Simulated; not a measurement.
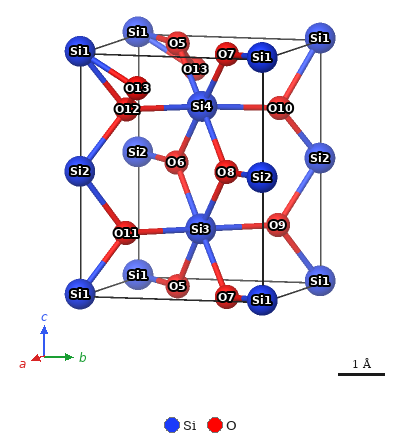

The structure (ball-and-stick view of the cell of the calculation, seen slightly off an axis; atoms are numbered from 1 in the order of the input). Near neighbours in the crystal (not all of them lie inside the picture): Si has 7 O at 1.54 to 1.87 Å; Si has 6 O at 1.54 to 1.89 Å; O has 1 O at 1.13 to 1.42 Å and 3 Si at 1.71 to 1.87 Å; O has 3 Si at 1.54 to 1.89 Å; O has 2 O at 1.13 to 1.42 Å and 1 Si at 1.54 Å.

Run report: Si$_{4}$O$_{9}$, single-point calculation

Si$_{4}$O$_{9}$ (defect cell, 13 atoms in the cell), computed with DFT, PBEsol, dispersion d4, plane waves, PAW, no spin polarisation.

Figures and captions count atoms from 1; the log counts them from 0 in places.

### What the program printed
```
Pseudopotentials: kind: paw
Functional definition: PBEsol
  exchange = pbesol_x
  correlation = pbesol_c
Crystal: 13 atoms, lattice volume = 94.245 Å³
Basis set: ecut = 420 eV, 1805 PW (Γ), exchange–correlation on 60×60×72 points (8 copies of the dense FFT grid, shifted against one another)
Bands: 48, of which v1, the nominal top of the filled ones, is band 35 counted from 1 (34 counted from 0)
Symmetry: 1 space group operations
Space group: P1 (ITA 1), of the structure as read, at distance tolerance 4.6e-5 Å
k-points: 4 of 8 (time reversal used)
Non-local potential: Si, projectors of the file, l = 0: 2, l = 1: 2, l = 2: 2
Non-local potential: O, projectors of the file, l = 0: 2, l = 1: 2, l = 2: 1
PAW form: soft (Blöchl's): semilocal exchange-correlation on the pseudo side does not see the compensation charge
PAW frozen core: Si, regenerated for the run's functional, and the local potential with it (the file was generated under x = pbe(κ = 0.804, μ = 0.2195149727645171), c = pbe(β = 0.06672455060314922))
PAW frozen core: O, regenerated for the run's functional, and the local potential with it (the file was generated under x = pbe(κ = 0.804, μ = 0.2195149727645171), c = pbe(β = 0.06672455060314922))
PAW one-centre angular grid: Si, 110 points (default); XC on 64 Gauss nodes
PAW one-centre angular grid: O, 110 points (default); XC on 64 Gauss nodes
Initial density: superposition of atomic densities (neutral atoms: chi_scale 0, normalization atom), corrected by the library's trained network
Initial wavefunctions: pseudopotential atomic-orbital guess
Functional: x = pbesol(κ = 0.804, μ = 0.12345679012345678), c = pbesol(β = 0.046)
SCF iter   1: F=—  HF=-7529.240788 eV  |F-HF|=—  |Δ(HF+E_count)|=         —  Δρ=3.12e-2  dr2=7.23e-1  ethr=1.77e-3  ⟨swp⟩=9.0  Hψ=1013  notcnv=0  defer=9
preconditioner: auto → Resta (q_TF=auto, 2.596 Å⁻¹)  ε∞=3.8  [insulator: Δε(μ)=4.914 eV  Ē_g=18.980 eV  σ=0.010 eV  W_gap=1.00  n_scr=28 (ndim 8)  ℏωp=32.0 eV  f_vac=0.000  D(μ)=0.00/eV (n_scr^D=0)  ε∞_Penn≈3.8]
SCF iter   2: F=—  HF=-7529.039323 eV  |F-HF|=—  |Δ(HF+E_count)|=   2.01e-1  Δρ=1.27e-2  dr2=6.69e-2  ethr=1.03e-3  ⟨swp⟩=4.0  Hψ=393  notcnv=0  defer=26
SCF iter   3: F=—  HF=-7529.019985 eV  |F-HF|=—  |Δ(HF+E_count)|=   1.93e-2  Δρ=5.37e-3  dr2=1.87e-2  ethr=9.55e-5  ⟨swp⟩=2.5  Hψ=309  notcnv=0  defer=26
SCF iter   4: F=—  HF=-7529.013426 eV  |F-HF|=—  |Δ(HF+E_count)|=   6.56e-3  Δρ=1.22e-3  dr2=1.02e-3  ethr=2.68e-5  ⟨swp⟩=3.8  Hψ=390  notcnv=0  defer=26
SCF iter   5: F=—  HF=-7529.013176 eV  |F-HF|=—  |Δ(HF+E_count)|=   2.50e-4  Δρ=4.24e-4  dr2=1.14e-4  ethr=1.46e-6  ⟨swp⟩=2.0  Hψ=352  notcnv=0  defer=28
SCF iter   6: F=—  HF=-7529.013159 eV  |F-HF|=—  |Δ(HF+E_count)|=   1.67e-5  Δρ=1.11e-4  dr2=8.65e-6  ethr=1.63e-7  ⟨swp⟩=2.0  Hψ=303  notcnv=0  defer=28
SCF iter   7: F=—  HF=-7529.013119 eV  |F-HF|=—  |Δ(HF+E_count)|=   4.08e-5  Δρ=4.42e-5  dr2=1.22e-6  ethr=1.24e-8  ⟨swp⟩=2.0  Hψ=273  notcnv=0  defer=28
SCF iter   8: F=-7529.013119 eV  HF=-7529.013119 eV  |F-HF|=1.19e-8  |Δ(HF+E_count)|=   1.11e-8  Δρ=9.90e-6  dr2=7.67e-8  ethr=1.43e-10  ⟨swp⟩=19.2  Hψ=1727  notcnv=0
SCF 1 converged in 8 iterations: F = -7529.013119 eV  dr2 = 7.67e-8
  greatest PAW one-centre occupation: 0.919 electrons in one spin orbital (limit 2), on the O atom at site 12 (counted from 0), in its partial waves of l = 0
```

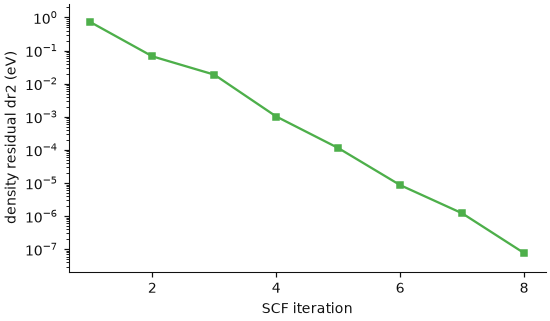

Convergence of the self-consistent field: density residual dr2 against the SCF iteration. The residual falls at every step.

```
SCF converged after 8 iterations
Free energy (F): -7529.013119 eV
Harris-Foulkes:  -7529.013119 eV  (|F-HF|=1.19e-8)
Internal energy: -7529.013119 eV  (E = F + TS)
E sigma→0 (E₀):  -7529.013119 eV
Fermi energy:    15.771697 eV
--- Per-component energies (eV) ---
  E_band       = 167.495084
  E_kinetic    = 1847.404241
  E_local      = -2990.313408  (includes V_loc(G=0)·N_el)
  E_nonlocal   = 537.647105
  E_hartree    = 1090.250475
  E_xc         = -897.636084
  E_vxc        = -1060.518951  (∫ρ·V_xc dr)
  E_paw        = -3380.242620  (= ΣΔE_a)
  E_vpaw       = -347.248447  (= ΣTr[D̂ρ^β])
  E_aug_tail   = 0.023134  (compensation charges beyond the density's cutoff)
  E_ewald      = -3734.598249
  E_disp       = -1.991546  (pairwise vdW)
  E_core_change = 0.443834  (= ΣΔE_core)
  E_smearing   = -0.000000  (= −TS)
  E_closure    = -0.000000  (closes the sum)
  Σ components = -7529.013119   (vs F -7529.013119, Δ=0.00e0)
--- Forces (eV/Å), atoms counted from 1 ---
  atom   1  Si     0.91909698    -5.02983328     4.59182363
  atom   2  Si    -2.20344411     1.09241030    -7.31660114
  atom   3  Si     1.27566859     0.04252504    -0.13526424
  atom   4  Si    -1.11203914     1.02688760    -1.10010360
  atom   5  O     23.06564411     3.16642304    13.70644572
  atom   6  O     -0.11493634     0.68420264    -0.15865651
  atom   7  O     -1.04885261     0.49730228     0.74214237
  atom   8  O     -0.12363282    -0.69896004    -0.07362489
  atom   9  O      1.63325557    -2.51237605     0.29923208
  atom  10  O      3.19225662    -3.66070231     4.96956623
  atom  11  O     -1.50608467     0.98869340     2.09861410
  atom  12  O    -25.65677833    -8.08073792   -18.52154698
  atom  13  O      1.67992039    12.48410051     0.89815313
  max |Σ_I F_I| component: 1.80e-4 eV/Å
--- Stress (GPa, compression-positive) ---
      106.685103      11.526494      56.074996
       11.526488      35.201853       2.345476
       56.074993       2.345483      56.200943
  P = ⅓ Tr σ = 66.0293 GPa (660.293 kbar)
--- Band table (eV) ---
  k-point 0: bands = ["-18.7055", "-10.6250", "-9.5632", "-8.9516", "-8.5198", "-7.6410", "-7.0792", "-6.7091", "-3.6862", "-0.5652", "0.1623", "0.9065", "1.9546", "2.3848", "2.9548", "3.9354", "4.4149", "4.7242", "5.3855", "5.6221", "6.2447", "6.4802", "6.9262", "7.2351", "7.4538", "7.8129", "8.2896", "8.5966", "9.0683", "9.1814", "9.5417", "10.1355", "11.2704", "11.5658", "13.5401", "17.9584", "18.7971", "19.4232", "20.2372", "20.4123", "20.8941", "21.7412", "22.2067", "22.5596", "23.0955", "23.2524", "23.6920", "23.7720"]
  k-point 1: bands = ["-18.7056", "-10.4941", "-9.8114", "-9.0091", "-8.3235", "-7.6898", "-7.0550", "-6.7052", "-3.5557", "-0.5672", "-0.1026", "0.5640", "2.3176", "2.6560", "3.0255", "3.5564", "4.3217", "5.0473", "5.4393", "5.6296", "6.2783", "6.4833", "6.7337", "7.3286", "7.6030", "7.8729", "8.0866", "8.7332", "8.9336", "9.1278", "9.6384", "10.0418", "11.2234", "11.5277", "13.5258", "18.1781", "18.5379", "19.4505", "20.0278", "20.5713", "21.0227", "21.7217", "22.2565", "22.7148", "22.8585", "23.3796", "23.5762", "23.9405"]
  k-point 2: bands = ["-18.7052", "-10.6229", "-9.7295", "-8.7086", "-8.2902", "-7.9311", "-7.2228", "-6.6254", "-3.5680", "-0.7674", "0.0661", "0.9324", "2.0369", "2.4866", "3.4923", "4.0295", "4.1977", "4.8772", "5.0791", "5.5398", "5.8694", "6.4203", "6.9058", "7.2154", "7.5576", "7.7857", "8.2741", "8.4480", "8.9619", "9.2163", "9.7524", "10.2058", "11.3959", "11.6778", "13.5599", "18.2967", "19.0054", "19.3777", "19.7573", "20.5647", "21.0493", "21.3274", "22.2794", "22.5661", "22.9257", "23.4111", "23.7393", "23.8617"]
  k-point 3: bands = ["-18.7052", "-10.6151", "-9.6870", "-8.8264", "-8.1921", "-8.0241", "-7.2004", "-6.6058", "-3.4090", "-0.8429", "-0.0470", "0.7208", "2.0091", "2.7379", "3.5176", "3.6921", "4.3361", "4.9052", "5.4245", "5.7073", "6.1376", "6.3526", "6.7158", "7.1258", "7.3745", "7.6808", "8.2375", "8.5269", "8.9603", "9.1831", "9.8043", "10.1814", "11.3720", "11.6278", "13.5840", "18.3791", "19.2844", "19.4135", "19.6482", "20.3760", "20.9798", "21.3623", "22.0852", "22.5558", "22.8028", "23.4254", "23.6815", "23.9148"]
```

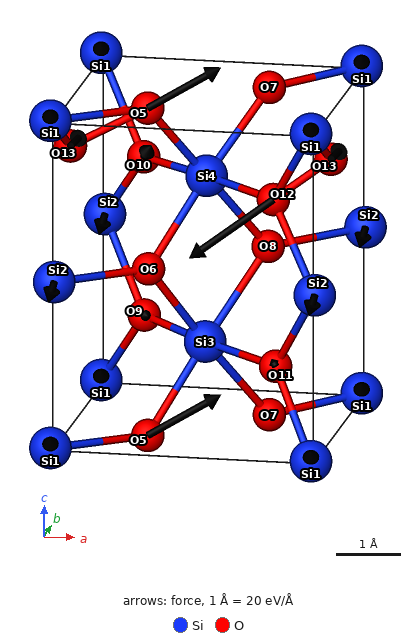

Forces on the atoms as black arrows (ball-and-stick view of the cell of the calculation, seen slightly off an axis; atoms are numbered from 1 in the order of the input); the smallest are left out. The largest act on O12 (32.66 eV/Å); O5 (27.02 eV/Å); O13 (12.63 eV/Å). 

This output came from the following input.

### The input
```yaml
crystal:
  lattice:
    - [4.194347, 0.000000, 0.000000]
    - [0.000000, 4.194347, 0.000000]
    - [0.000000, 0.000000, 5.357095]
  atoms:
    - { symbol: Si, position: [0.992920, 0.993989, 0.009050] }
    - { symbol: Si, position: [0.006719, 0.997021, 0.515976] }
    - { symbol: Si, position: [0.488906, 0.496159, 0.250067] }
    - { symbol: Si, position: [0.492853, 0.504546, 0.755006] }
    - { symbol: O, position: [0.304662, 0.311009, 0.994205] }
    - { symbol: O, position: [0.308665, 0.305416, 0.504380] }
    - { symbol: O, position: [0.694734, 0.704886, 0.991486] }
    - { symbol: O, position: [0.690684, 0.701549, 0.506237] }
    - { symbol: O, position: [0.190923, 0.825784, 0.250523] }
    - { symbol: O, position: [0.187247, 0.833816, 0.732268] }
    - { symbol: O, position: [0.818942, 0.188977, 0.251894] }
    - { symbol: O, position: [0.810104, 0.191063, 0.760238] }
    - { symbol: O, position: [0.007808, 0.311741, 0.866392] }
kpoints:
  mp_grid: { grid: [2, 2, 2], shift: [0.5, 0.5, 0.5] }
hamiltonian:
  xc: pbesol
  dispersion: d4
scf:
  occupations: { method: fermi_dirac, width: 0.01 }
  max_iter: 90
output:
  forces: true
  eigenvalues: true
  stress: true
  write_density: true
  write_potential: true
  elf: true
  volumetric_format: npy
```

Launch command:
```bash
dft run in.yaml --threads 8 --pin off --max-ram 13300MiB --runs-dir r --events-out ev --progress --plain
```

### Summary

| quantity | value |
| --- | --- |
| outcome | converged |
| electrons treated | 70 |
| free energy | −7529.0131 eV |
| Fermi energy | 15.772 eV |
| pressure | 66.03 GPa |
| largest force (length of the vector) | 32.659 eV/Å |
| hardware | 8 threads of Intel Xeon, 14 GiB of memory available, shared host |
| wall time | 0.7 s (CPU time 3.5 s) |
| peak memory | 0.43 GiB |

### Notes

Settings noted for this run: iO_2+t40. The k-point mesh may be coarse for a cell of this size, so the results may not be converged.
